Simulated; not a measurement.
Geometry relaxation of CH$_{7}$NOSi

CH$_{7}$NOSi, SMILES OCN[SiH3], computed with PBE0/def2-SVP, RKS.

The geometry comes from this level: PBE0-D4/def2-TZVP.

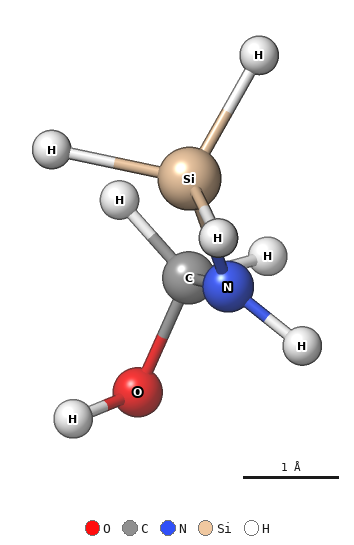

**Figure 1.** The starting structure (ball-and-stick view, seen at an oblique angle).

### The input
```yaml
crystal:
  periodic: [false, false, false]
  atoms:
    - {symbol: O, position_ang: [-1.208000, 1.808500, -0.668400]}
    - {symbol: C, position_ang: [-0.009800, 1.197800, -0.260600]}
    - {symbol: N, position_ang: [0.021500, -0.204300, -0.552200]}
    - {symbol: Si, position_ang: [0.472500, -1.425900, 0.571200]}
    - {symbol: H, position_ang: [-1.930700, 1.291100, -0.299300]}
    - {symbol: H, position_ang: [0.776900, 1.753100, -0.781300]}
    - {symbol: H, position_ang: [0.150800, 1.320600, 0.820400]}
    - {symbol: H, position_ang: [0.033200, -0.410500, -1.539700]}
    - {symbol: H, position_ang: [-0.212700, -1.140500, 1.860100]}
    - {symbol: H, position_ang: [1.934400, -1.515500, 0.858100]}
    - {symbol: H, position_ang: [0.037100, -2.731600, 0.012700]}
basis:
  gaussian: {orbitals: def2-SVP}
hamiltonian: {xc: {name: PBE0}}
relax: {}
```

Command:
```bash
dft run in.yaml --threads 1 --pin off --max-ram 3480MiB --events-out events.jsonl --progress --plain --runs-dir runs
```

### The program's output
```
The last accepted step is kept in runs//last_step.txt (removed where the run ends without a failure and the disk answers)
Functional definition: PBE0
  name "PBE0"
  parameter a = 0.25
  parameter kappa = 0.804
  parameter beta = 0.06672455060314922
  exchange = (1 - a)*pbe_x(kappa = kappa, mu = beta*pi^2/3) + a*exact_x
  correlation = pbe_c(beta = beta)
1026 factors; integrals over basis functions are off by at most 4.6e-4 eV
mean field evaluation 1: about -12545.8403 eV, gradient 5.2e1 eV
mean field evaluation 2: about -12541.1830 eV, gradient 7.0e1 eV
mean field evaluation 4: about -12551.1966 eV, gradient 2.6e0 eV
mean field evaluation 8: about -12551.2320 eV, gradient 4.6e-2 eV
mean field -12551.23199409 eV, -461.2492682521 hartree, gradient 8.1e-6 eV, S^2 0.000000; 0 other end points of the search recorded, 0 dependent functions left out
the calculation of the forces begins
reference -12551.23202071 eV, -461.2492692303 hartree; 21, 21 occupied and 74, 74 virtual orbitals, 1026 factors
relax step   1: F+E_penalty+E_count = -12551.23199409 eV  Δ(F+E_penalty+E_count) = +0.000e0 eV  max|allowed force component| = 6.897e-1 eV/Å  Δτ_max = 0.0000 Å  (24 SCF iters, accepted)
these checks for a lower state are left out or cut short: starts, cluster_reference, orbital_swaps, neighbouring_geometries, increment
1026 factors; integrals over basis functions are off by at most 4.7e-4 eV
mean field evaluation 16: about -12551.2181 eV, gradient 1.0e0 eV
mean field -12551.24369420 eV, -461.2496982235 hartree, gradient 6.2e-5 eV, S^2 0.000000; 0 other end points of the search recorded, 0 dependent functions left out
the calculation of the forces begins
reference -12551.24372087 eV, -461.2496992036 hartree; 21, 21 occupied and 74, 74 virtual orbitals, 1026 factors
relax step   2: F+E_penalty+E_count = -12551.24369420 eV  Δ(F+E_penalty+E_count) = -1.170e-2 eV  max|allowed force component| = 2.836e-1 eV/Å  Δτ_max = 0.0204 Å  (25 SCF iters, accepted)
these checks for a lower state are left out or cut short: starts, cluster_reference, orbital_swaps, neighbouring_geometries, increment
1026 factors; integrals over basis functions are off by at most 4.8e-4 eV
mean field -12551.24616298 eV, -461.2497889492 hartree, gradient 6.0e-5 eV, S^2 0.000000; 0 other end points of the search recorded, 0 dependent functions left out
the calculation of the forces begins
reference -12551.24618965 eV, -461.2497899295 hartree; 21, 21 occupied and 74, 74 virtual orbitals, 1026 factors
relax step   3: F+E_penalty+E_count = -12551.24616298 eV  Δ(F+E_penalty+E_count) = -2.469e-3 eV  max|allowed force component| = 2.625e-2 eV/Å  Δτ_max = 0.0101 Å  (25 SCF iters, accepted)
these checks for a lower state are left out or cut short: starts, cluster_reference, orbital_swaps, neighbouring_geometries, increment
1026 factors; integrals over basis functions are off by at most 4.8e-4 eV
mean field -12551.24632358 eV, -461.2497948512 hartree, gradient 2.2e-5 eV, S^2 0.000000; 0 other end points of the search recorded, 0 dependent functions left out
the calculation of the forces begins
reference -12551.24635025 eV, -461.2497958314 hartree; 21, 21 occupied and 74, 74 virtual orbitals, 1026 factors
relax step   4: F+E_penalty+E_count = -12551.24632358 eV  Δ(F+E_penalty+E_count) = -1.606e-4 eV  max|allowed force component| = 1.631e-2 eV/Å  Δτ_max = 0.0054 Å  (22 SCF iters, accepted)
these checks for a lower state are left out or cut short: starts, cluster_reference, orbital_swaps, neighbouring_geometries, increment
1026 factors; integrals over basis functions are off by at most 4.8e-4 eV
mean field evaluation 32: about -12551.2234 eV, gradient 4.1e-1 eV
mean field -12551.24642172 eV, -461.2497984577 hartree, gradient 1.5e-5 eV, S^2 0.000000; 0 other end points of the search recorded, 0 dependent functions left out
the calculation of the forces begins
reference -12551.24644839 eV, -461.2497994379 hartree; 21, 21 occupied and 74, 74 virtual orbitals, 1026 factors
relax step   5: F+E_penalty+E_count = -12551.24642172 eV  Δ(F+E_penalty+E_count) = -9.814e-5 eV  max|allowed force component| = 1.938e-2 eV/Å  Δτ_max = 0.0088 Å  (23 SCF iters, accepted)
these checks for a lower state are left out or cut short: starts, cluster_reference, orbital_swaps, neighbouring_geometries, increment
1026 factors; integrals over basis functions are off by at most 4.7e-4 eV
mean field -12551.24642908 eV, -461.2497987283 hartree, gradient 1.3e-5 eV, S^2 0.000000; 0 other end points of the search recorded, 0 dependent functions left out
the calculation of the forces begins
reference -12551.24645575 eV, -461.2497997084 hartree; 21, 21 occupied and 74, 74 virtual orbitals, 1026 factors
relax step   6: F+E_penalty+E_count = -12551.24642908 eV  Δ(F+E_penalty+E_count) = -7.364e-6 eV  max|allowed force component| = 3.749e-2 eV/Å  Δτ_max = 0.0047 Å  (21 SCF iters, accepted)
these checks for a lower state are left out or cut short: starts, cluster_reference, orbital_swaps, neighbouring_geometries, increment
1026 factors; integrals over basis functions are off by at most 4.8e-4 eV
mean field -12551.24645535 eV, -461.2497996936 hartree, gradient 8.2e-6 eV, S^2 0.000000; 0 other end points of the search recorded, 0 dependent functions left out
the calculation of the forces begins
reference -12551.24648202 eV, -461.2498006740 hartree; 21, 21 occupied and 74, 74 virtual orbitals, 1026 factors
relax step   7: F+E_penalty+E_count = -12551.24645535 eV  Δ(F+E_penalty+E_count) = -2.627e-5 eV  max|allowed force component| = 1.170e-2 eV/Å  Δτ_max = 0.0046 Å  (22 SCF iters, accepted)
these checks for a lower state are left out or cut short: starts, cluster_reference, orbital_swaps, neighbouring_geometries, increment
1026 factors; integrals over basis functions are off by at most 4.8e-4 eV
mean field -12551.24648049 eV, -461.2498006175 hartree, gradient 1.3e-5 eV, S^2 0.000000; 0 other end points of the search recorded, 0 dependent functions left out
the calculation of the forces begins
reference -12551.24650717 eV, -461.2498015979 hartree; 21, 21 occupied and 74, 74 virtual orbitals, 1026 factors
relax step   8: F+E_penalty+E_count = -12551.24648049 eV  Δ(F+E_penalty+E_count) = -2.514e-5 eV  max|allowed force component| = 6.089e-3 eV/Å  Δτ_max = 0.0055 Å  (22 SCF iters, accepted)
1026 factors; integrals over basis functions are off by at most 4.8e-4 eV
mean field evaluation 64: about -12551.2464 eV, gradient 1.9e-1 eV
```

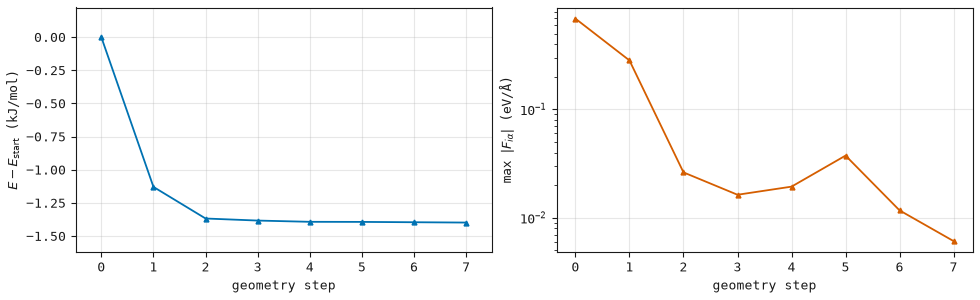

**Figure 2.** Progress of the relaxation, step by step (the first geometry is step 0 here and step 1 in the log).

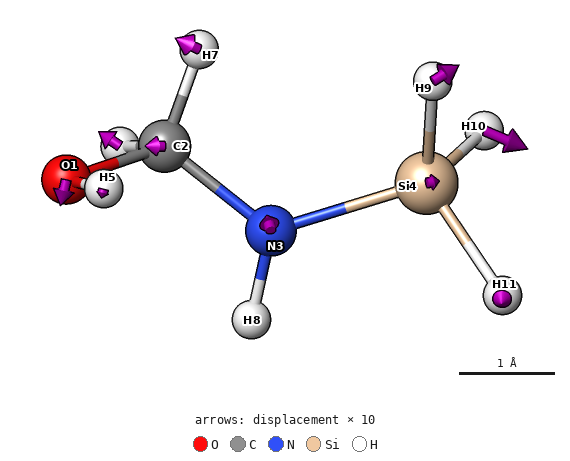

**Figure 3.** The starting structure with the displacements as pink arrows, magnified 10 times (ball-and-stick view, seen at a tilt). The two geometries are laid on each other by the best rigid fit. H10 moves most after the best rigid fit: 0.052 Å. By element the largest moves are H 0.052 Å, O 0.030 Å, N 0.024 Å, C 0.023 Å, Si 0.015 Å. Among the contacts that change: N3–Si4 1.720 → 1.735 Å, C2–H7 1.100 → 1.110 Å, C2–H6 1.095 → 1.105 Å, O1–C2 1.405 → 1.395 Å. Over 7 geometry steps the energy falls by 1.40 kJ/mol. The largest force component goes from 0.69 to 0.0061 eV/Å. (Atoms are counted from 1 in the order of the input.)

```
mean field -12551.24648049 eV, -461.2498006175 hartree, gradient 1.3e-5 eV, S^2 0.000000; 1 other end points of the search recorded, 0 dependent functions left out
the calculation of the forces begins
reference -12551.24650717 eV, -461.2498015979 hartree; 21, 21 occupied and 74, 74 virtual orbitals, 1026 factors
Total energy: -12551.24650717 eV, -461.2498015979 hartree
Atom 0 at    -1.214294     1.801382    -0.696436 Å, force     0.000945    -0.000404     0.000111 eV/Å
Atom 1 at    -0.023065     1.215698    -0.266343 Å, force    -0.001397    -0.002229    -0.000928 eV/Å
Atom 2 at     0.039513    -0.190000    -0.544974 Å, force     0.000564     0.002060     0.006089 eV/Å
Atom 3 at     0.481647    -1.436794     0.577156 Å, force    -0.000129    -0.000240    -0.002298 eV/Å
Atom 4 at    -1.933941     1.288366    -0.309730 Å, force    -0.000137     0.000106    -0.000487 eV/Å
Atom 5 at     0.776380     1.781481    -0.777669 Å, force     0.000066    -0.000106    -0.000252 eV/Å
Atom 6 at     0.135589     1.347339     0.824511 Å, force    -0.000170    -0.000158     0.000162 eV/Å
Atom 7 at     0.028590    -0.406347    -1.537001 Å, force    -0.000361     0.000713    -0.002955 eV/Å
Atom 8 at    -0.191223    -1.155829     1.883046 Å, force    -0.000175     0.001170    -0.000059 eV/Å
Atom 9 at     1.950672    -1.564583     0.856933 Å, force     0.000194    -0.000922    -0.000073 eV/Å
Atom 10 at     0.015331    -2.737913     0.011507 Å, force     0.000600     0.000010     0.000691 eV/Å
Dipole moment:     0.002375    -0.166470     0.008379 e Å
```

### Trajectory as extended XYZ (Å, eV, eV/Å), 8 frames, from step=1 to step=8
```
11
Properties=species:S:1:pos:R:3:forces:R:3 step=1 energy=-12551.23199
O    -1.2080    1.8085   -0.6684    0.2937   0.0101  -0.0450
C    -0.0098    1.1978   -0.2606   -0.6897  -0.0209  -0.2480
N     0.0215   -0.2043   -0.5522   -0.0340   0.3521   0.0260
Si    0.4725   -1.4259    0.5712    0.0717  -0.2002   0.1365
H    -1.9307    1.2911   -0.2993   -0.0450  -0.0826   0.0723
H     0.7769    1.7531   -0.7813    0.2576   0.1576  -0.1128
H     0.1508    1.3206    0.8204    0.1131   0.0293   0.3001
H     0.0332   -0.4105   -1.5397   -0.0198  -0.0681  -0.2879
H    -0.2127   -1.1405    1.8601   -0.0630   0.0023   0.1459
H     1.9344   -1.5155    0.8581    0.1554  -0.0379   0.0498
H     0.0371   -2.7316    0.0127   -0.0400  -0.1417  -0.0368
11
Properties=species:S:1:pos:R:3:forces:R:3 step=2 energy=-12551.24369
O    -1.2103    1.8122   -0.6776    0.1522  -0.0644   0.0044
C    -0.0169    1.2051   -0.2646   -0.2836   0.0619  -0.1296
N     0.0253   -0.1987   -0.5531   -0.0242   0.1620  -0.0296
Si    0.4760   -1.4303    0.5722    0.0470  -0.1425   0.1064
H    -1.9321    1.2960   -0.3008   -0.0131  -0.0201   0.0250
H     0.7775    1.7643   -0.7839    0.0894   0.0473  -0.0224
H     0.1493    1.3308    0.8222    0.0408   0.0015   0.0976
H     0.0256   -0.4079   -1.5451   -0.0089  -0.0258  -0.0620
H    -0.2097   -1.1540    1.8703   -0.0174   0.0064   0.0308
H     1.9428   -1.5322    0.8663    0.0334  -0.0022   0.0014
H     0.0376   -2.7425    0.0151   -0.0155  -0.0241  -0.0219
11
Properties=species:S:1:pos:R:3:forces:R:3 step=3 energy=-12551.24616
O    -1.2109    1.8072   -0.6859   -0.0014  -0.0243   0.0063
C    -0.0201    1.2110   -0.2678   -0.0103   0.0262  -0.0137
N     0.0306   -0.1943   -0.5509    0.0028   0.0165  -0.0014
Si    0.4780   -1.4347    0.5763    0.0100  -0.0158  -0.0018
H    -1.9303    1.2932   -0.2992    0.0062   0.0120  -0.0074
H     0.7791    1.7732   -0.7842   -0.0049  -0.0074   0.0095
H     0.1474    1.3392    0.8224    0.0034  -0.0047  -0.0079
H     0.0204   -0.4081   -1.5439   -0.0001  -0.0065   0.0216
H    -0.2091   -1.1591    1.8766    0.0075  -0.0040  -0.0070
H     1.9473   -1.5412    0.8673   -0.0132  -0.0039   0.0007
H     0.0330   -2.7436    0.0105    0.0000   0.0118   0.0012
11
Properties=species:S:1:pos:R:3:forces:R:3 step=4 energy=-12551.24632
O    -1.2117    1.8062   -0.6891   -0.0049  -0.0096   0.0014
C    -0.0211    1.2128   -0.2683    0.0123   0.0074  -0.0003
N     0.0323   -0.1929   -0.5491    0.0063   0.0004   0.0163
Si    0.4795   -1.4355    0.5767   -0.0035   0.0018  -0.0093
H    -1.9310    1.2936   -0.3011   -0.0002   0.0057  -0.0035
H     0.7787    1.7749   -0.7837   -0.0058  -0.0025   0.0020
H     0.1459    1.3423    0.8219   -0.0037  -0.0013  -0.0064
H     0.0192   -0.4083   -1.5414    0.0012  -0.0056   0.0073
H    -0.2054   -1.1618    1.8781    0.0015   0.0000  -0.0016
H     1.9479   -1.5465    0.8680   -0.0029  -0.0008  -0.0040
H     0.0310   -2.7419    0.0089   -0.0004   0.0044  -0.0018
11
Properties=species:S:1:pos:R:3:forces:R:3 step=5 energy=-12551.24642
O    -1.2124    1.8038   -0.6940   -0.0037   0.0070  -0.0033
C    -0.0218    1.2150   -0.2680    0.0135  -0.0126   0.0036
N     0.0354   -0.1914   -0.5451    0.0020   0.0014   0.0181
Si    0.4806   -1.4364    0.5784   -0.0031   0.0084  -0.0194
H    -1.9322    1.2930   -0.3047   -0.0035  -0.0020   0.0011
H     0.7780    1.7774   -0.7827   -0.0028   0.0013  -0.0017
H     0.1422    1.3471    0.8222   -0.0045   0.0011  -0.0028
H     0.0201   -0.4093   -1.5367    0.0014  -0.0009  -0.0041
H    -0.2008   -1.1634    1.8815    0.0020  -0.0002   0.0019
H     1.9492   -1.5542    0.8639    0.0021   0.0001   0.0042
H     0.0268   -2.7389    0.0062   -0.0033  -0.0036   0.0023
11
Properties=species:S:1:pos:R:3:forces:R:3 step=6 energy=-12551.24643
O    -1.2130    1.8028   -0.6946   -0.0041   0.0092  -0.0040
C    -0.0224    1.2146   -0.2674    0.0176   0.0204   0.0073
N     0.0366   -0.1905   -0.5453    0.0054  -0.0375   0.0156
Si    0.4810   -1.4364    0.5779   -0.0050   0.0155  -0.0197
H    -1.9328    1.2915   -0.3062   -0.0059  -0.0035   0.0017
H     0.7774    1.7784   -0.7806   -0.0044   0.0005   0.0001
H     0.1401    1.3464    0.8232   -0.0049   0.0004  -0.0046
H     0.0237   -0.4084   -1.5370    0.0000   0.0023  -0.0054
H    -0.1976   -1.1600    1.8814   -0.0003   0.0004   0.0061
H     1.9496   -1.5573    0.8612    0.0045  -0.0011   0.0033
H     0.0227   -2.7383    0.0085   -0.0029  -0.0065  -0.0005
11
Properties=species:S:1:pos:R:3:forces:R:3 step=7 energy=-12551.24646
O    -1.2135    1.8022   -0.6964    0.0003   0.0050  -0.0036
C    -0.0225    1.2157   -0.2671   -0.0003   0.0022   0.0051
N     0.0381   -0.1901   -0.5442    0.0025  -0.0117   0.0030
Si    0.4816   -1.4373    0.5771   -0.0015   0.0092   0.0047
H    -1.9335    1.2908   -0.3084   -0.0014  -0.0027   0.0017
H     0.7770    1.7803   -0.7798   -0.0001  -0.0011  -0.0008
H     0.1376    1.3484    0.8235   -0.0001  -0.0006  -0.0010
H     0.0246   -0.4080   -1.5359    0.0000   0.0039  -0.0048
H    -0.1932   -1.1604    1.8828   -0.0042   0.0013   0.0012
H     1.9501   -1.5605    0.8607    0.0029  -0.0040  -0.0048
H     0.0189   -2.7383    0.0086    0.0020  -0.0015  -0.0007
11
Properties=species:S:1:pos:R:3:forces:R:3 step=8 energy=-12551.24648
O    -1.2143    1.8014   -0.6964    0.0009  -0.0004   0.0001
C    -0.0231    1.2157   -0.2663   -0.0014  -0.0022  -0.0009
N     0.0395   -0.1900   -0.5450    0.0006   0.0021   0.0061
Si    0.4816   -1.4368    0.5772   -0.0001  -0.0002  -0.0023
H    -1.9339    1.2884   -0.3097   -0.0001   0.0001  -0.0005
H     0.7764    1.7815   -0.7777    0.0001  -0.0001  -0.0003
H     0.1356    1.3473    0.8245   -0.0002  -0.0002   0.0002
H     0.0286   -0.4063   -1.5370   -0.0004   0.0007  -0.0030
H    -0.1912   -1.1558    1.8830   -0.0002   0.0012  -0.0001
H     1.9507   -1.5646    0.8569    0.0002  -0.0009  -0.0001
H     0.0153   -2.7379    0.0115    0.0006   0.0000   0.0007
```

### Results in brief

| quantity | value |
| --- | --- |
| outcome | converged |
| total energy | −461.249802 hartree |
| basis functions | 95 |
| largest force | 0.006 eV/Å |
| SCF solution under orbital rotations | stable |
| dipole moment | 0.80 D |
| hardware | 1 thread of Arm Neoverse V1, 24 GiB of memory available, shared host |
| wall time | 36 s |
| peak memory | 0.19 GiB |
